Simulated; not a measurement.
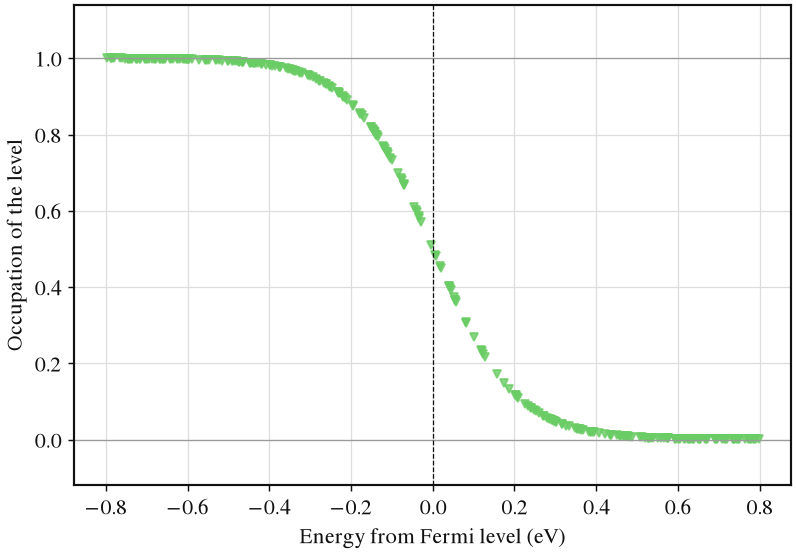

Occupations of the one-electron levels of the k mesh against their energy, from a run on NdRu₂, space group Immm (No. 71), 3 atoms in the cell, with the program.

> Which smearing scheme was used (Fermi-Dirac, Gaussian, Methfessel-Paxton or cold), and about what width?

Fermi-Dirac smearing with a width of 0.1 eV. The occupations stay between 0 and 1 and have long exponential tails; the slope at the Fermi level is 1/(4 × width).

Timing: the run behind this (3 atoms in its input) took 81 s of wall time on one thread of AMD EPYC 7R13 (Zen 3). The host was shared, so the time is rough. The program was a development build.
